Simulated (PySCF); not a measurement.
## C2H5BS2Si: geometry relaxation

System: C2H5BS2Si, SMILES C=C1[SiH2]SBS1.
Method: PBE0-D3(BJ)/def2-SVP geometry optimisation, gas phase (PySCF 2.14.0).

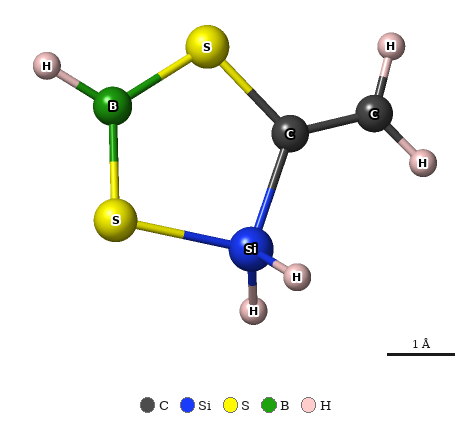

Figure 1. The structure as given in the input (ball-and-stick view, seen at a tilt).

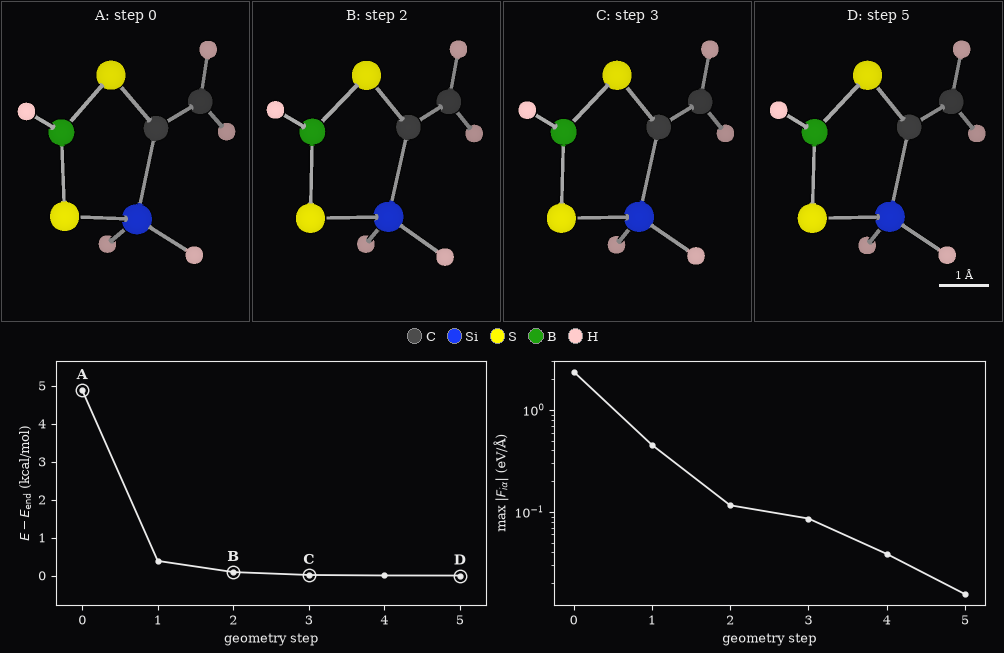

Figure 2. Frames of the relaxation (ball-and-stick view, seen at a tilt) above the curves, on which the letters mark them (steps are counted from 0).

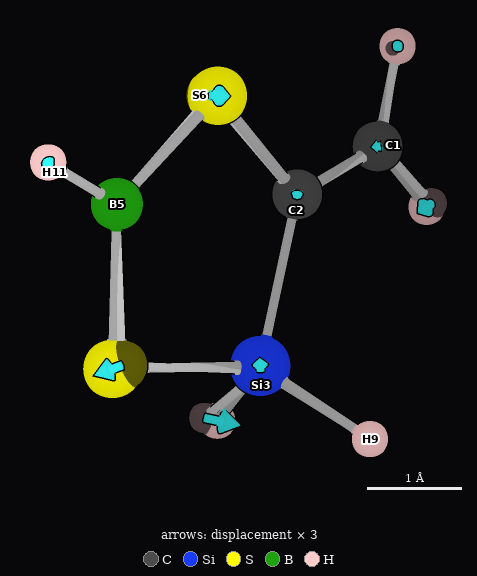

Figure 3. Start (faint) and end (solid) with the displacements as teal arrows, magnified 3 times (ball-and-stick view, seen at a tilt). The two geometries are laid on each other by the best rigid fit. The largest move after the best rigid fit is that of H10, 0.15 Å. By element the largest moves are H 0.15 Å, S 0.12 Å, Si 0.06 Å, C 0.04 Å, B 0.02 Å. Distances before and after: S4–B5 1.746 → 1.799 Å, Si3–H10 1.440 → 1.491 Å, C1–H8 1.046 → 1.095 Å, B5–H11 1.170 → 1.203 Å. Among the angles that change: H9–Si3–H10 116.4° → 108.8°, Si3–S4–B5 100.2° → 95.7°, C2–Si3–S4 99.8° → 103.0°. Over 5 geometry steps the energy falls by 4.88 kcal/mol. Largest force component: 2.4 eV/Å at the start, 0.016 eV/Å at the end. (Atoms are counted from 1 in the order of the input.)

The input and output of the run follow.

### The input
```
{"job": {"xc": "PBE0", "basis": "def2-SVP", "d3": "d3bj", "grid": 1, "shake": 0.01, "kind": "geom"}, "charge": 0, "multiplicity": 1}
C      1.854810    -0.870760     0.312660
C      0.701350    -0.173130     0.117960
Si    -1.006820    -0.958370    -0.195470
S     -2.189950     0.807060    -0.384300
B     -0.962790     2.028370    -0.155740
S      0.741330     1.625700     0.147370
H      2.786820    -0.354810     0.479140
H      1.854920    -1.916170     0.289480
H     -1.457060    -1.698660     0.991920
H     -1.030780    -1.676140    -1.444050
H     -1.253720     3.161090    -0.174630
```

The first line tells a small driver script what to run in PySCF; the rest is the geometry in Å.

Launch command:
```bash
OMP_NUM_THREADS=1 python <driver script> task.json out
```

### Log
```
step   0  E = -1189.07179534  max force = 0.046181
step   1  E = -1189.07895942  max force = 0.008837
step   2  E = -1189.07942885  max force = 0.002255
step   3  E = -1189.07955071  max force = 0.001672
step   4  E = -1189.07957063  max force = 0.000753
step   5  E = -1189.07957471  max force = 0.000303
optimisation converged
```

### Trajectory as extended XYZ (Å, eV, eV/Å), 6 frames, from step=0 to step=5
```
11
Properties=species:S:1:pos:R:3:forces:R:3 step=0 energy=-32356.29163
C     1.8548   -0.8708    0.3127   -1.6094   2.3747  -0.2802
C     0.7014   -0.1731    0.1180    0.8963  -0.3471   0.1266
Si   -1.0068   -0.9584   -0.1955    0.8994   1.2098   0.7325
S    -2.1900    0.8071   -0.3843   -1.5765  -0.3891  -0.3119
B    -0.9628    2.0284   -0.1557    0.9152  -0.1859   0.2189
S     0.7413    1.6257    0.1474    0.3139  -0.5536   0.0470
H     2.7868   -0.3548    0.4791    0.5700   0.1842   0.1144
H     1.8549   -1.9162    0.2895    0.0572  -1.9455  -0.0074
H    -1.4571   -1.6987    0.9919   -0.1440  -0.4469   0.1284
H    -1.0308   -1.6761   -1.4441   -0.0879  -0.7424  -0.7113
H    -1.2537    3.1611   -0.1746   -0.2343   0.8419  -0.0570
11
Properties=species:S:1:pos:R:3:forces:R:3 step=1 energy=-32356.48657
C     1.8770   -0.8142    0.0454    0.0412  -0.4544   0.2649
C     0.7220   -0.1397    0.1124   -0.1050   0.0642  -0.1506
Si   -0.9875   -0.9162   -0.0934    0.0609  -0.1513  -0.1332
S    -2.2966    0.7904   -0.2399    0.1951   0.1348   0.0512
B    -0.9976    2.0221    0.0335   -0.2640  -0.0486  -0.0388
S     0.7218    1.6284    0.2939    0.0534  -0.0361  -0.0135
H     2.8507   -0.3221    0.1428   -0.0069   0.0116  -0.0489
H     1.8891   -1.9163   -0.0402   -0.0163   0.3815  -0.0788
H    -1.3830   -1.8060    1.0349    0.0175   0.0602   0.1013
H    -1.0516   -1.7417   -1.3380    0.0062   0.0598   0.0154
H    -1.3061    3.1857    0.0401    0.0180  -0.0215   0.0310
11
Properties=species:S:1:pos:R:3:forces:R:3 step=2 energy=-32356.49935
C     1.8728   -0.8214    0.0631    0.0205  -0.0706   0.0571
C     0.7212   -0.1376    0.1021   -0.0076   0.0575  -0.0974
Si   -0.9800   -0.9198   -0.1022    0.0012  -0.0913  -0.0372
S    -2.2884    0.7883   -0.2471    0.0403   0.0725   0.0087
B    -1.0045    2.0254    0.0306   -0.1160  -0.0793   0.0151
S     0.7192    1.6306    0.2789    0.0591  -0.0167   0.0149
H     2.8496   -0.3350    0.1569   -0.0072   0.0122   0.0026
H     1.8782   -1.9101   -0.0620   -0.0085   0.0536   0.0050
H    -1.3661   -1.7852    1.0507    0.0119   0.0421   0.0306
H    -1.0461   -1.7513   -1.3398   -0.0105   0.0218   0.0005
H    -1.3177    3.1864    0.0606    0.0166  -0.0019   0.0001
11
Properties=species:S:1:pos:R:3:forces:R:3 step=3 energy=-32356.50266
C     1.8739   -0.8226    0.0683    0.0048   0.0860   0.0019
C     0.7227   -0.1366    0.0795    0.0066   0.0008  -0.0248
Si   -0.9788   -0.9220   -0.1145    0.0106  -0.0231   0.0109
S    -2.2890    0.7870   -0.2488   -0.0151   0.0066  -0.0081
B    -1.0084    2.0186    0.0358   -0.0093   0.0018   0.0076
S     0.7216    1.6293    0.2631   -0.0074  -0.0062  -0.0010
H     2.8466   -0.3303    0.1721    0.0071  -0.0125   0.0137
H     1.8817   -1.9079   -0.0547    0.0009  -0.0719  -0.0002
H    -1.3517   -1.7658    1.0587    0.0101   0.0075  -0.0011
H    -1.0601   -1.7582   -1.3464   -0.0116  -0.0006  -0.0026
H    -1.3203    3.1791    0.0785    0.0032   0.0116   0.0036
11
Properties=species:S:1:pos:R:3:forces:R:3 step=4 energy=-32356.50321
C     1.8761   -0.8203    0.0684   -0.0175   0.0187   0.0005
C     0.7244   -0.1344    0.0673    0.0289   0.0065   0.0007
Si   -0.9765   -0.9231   -0.1195    0.0053   0.0087   0.0076
S    -2.2908    0.7847   -0.2491   -0.0222  -0.0119  -0.0081
B    -1.0136    2.0182    0.0371    0.0190   0.0046   0.0062
S     0.7191    1.6310    0.2531   -0.0081   0.0065  -0.0032
H     2.8511   -0.3350    0.1832   -0.0090   0.0132   0.0030
H     1.8808   -1.9072   -0.0498    0.0050  -0.0387  -0.0026
H    -1.3391   -1.7595    1.0617    0.0051  -0.0057  -0.0039
H    -1.0672   -1.7625   -1.3485   -0.0078  -0.0038  -0.0002
H    -1.3262    3.1785    0.0880    0.0013   0.0018   0.0001
11
Properties=species:S:1:pos:R:3:forces:R:3 step=5 energy=-32356.50332
C     1.8766   -0.8201    0.0681   -0.0002   0.0129   0.0061
C     0.7253   -0.1338    0.0629   -0.0073  -0.0131   0.0014
Si   -0.9754   -0.9239   -0.1209   -0.0007   0.0156   0.0011
S    -2.2923    0.7828   -0.2485   -0.0087  -0.0089  -0.0019
B    -1.0153    2.0173    0.0374    0.0112   0.0015   0.0026
S     0.7183    1.6316    0.2483   -0.0023   0.0011  -0.0032
H     2.8479   -0.3286    0.1877    0.0089  -0.0094  -0.0042
H     1.8854   -1.9085   -0.0476   -0.0001   0.0121   0.0003
H    -1.3326   -1.7595    1.0622    0.0017  -0.0072  -0.0016
H    -1.0716   -1.7645   -1.3488   -0.0026  -0.0022   0.0009
H    -1.3279    3.1776    0.0910    0.0000  -0.0025  -0.0015
```

### Summary

| quantity | value |
| --- | --- |
| outcome | converged |
| total energy | −1189.079575 hartree |
| dipole moment | 2.07 D |
| point group | C1 |
| hardware | 1 CPU thread, shared host |
| wall time | 39 s |
| peak memory | 0.52 GiB |

Hardware: one thread of Arm Neoverse V1. The machine was shared with other jobs.
